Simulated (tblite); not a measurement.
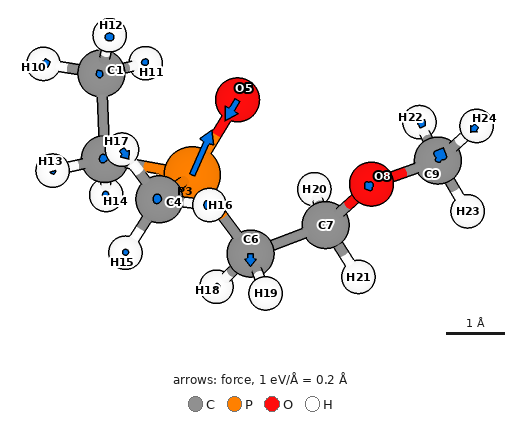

Starting geometry of C6H15O2P with the computed forces as blue arrows. Style: ball-and-stick. Shown from a free direction.

All numbers below come from GFN2-xTB geometry optimisation, gas phase in tblite. 

Is this structure relaxed? If not, where do the atoms go?

It isn't relaxed: the largest force vector, on the P atom, is 4.44 eV/Å. The final displacements have little in common with the starting forces (cosine between the two patterns 0.05). After 283 geometry steps the energy has fallen by 19.1 kcal/mol. An H atom moves most after the best rigid fit: 1.66 Å. Largest moves by element: H 1.66 Å, O 1.49 Å, C 1.32 Å, P 0.81 Å. Some distances before and after: C–P 1.804 → 1.854 Å, O–P 1.513 → 1.468 Å, C–H 1.129 → 1.088 Å, C–O 1.372 → 1.405 Å. Among the angles between lasting bonds that change: C–P–C 112.5° → 102.6°, O–C–H 112.7° → 106.7°, P–C–C 112.0° → 106.0°. Among other motions, groups turn about C–P by about 55°, C–P by about 50°.

Timing: the GFN2-xTB geometry optimisation behind this (24 atoms in its input) took 2.6 s of wall time on one thread of Arm Neoverse V1, with a peak memory of 0.18 GiB. The host was shared, so the time is rough.
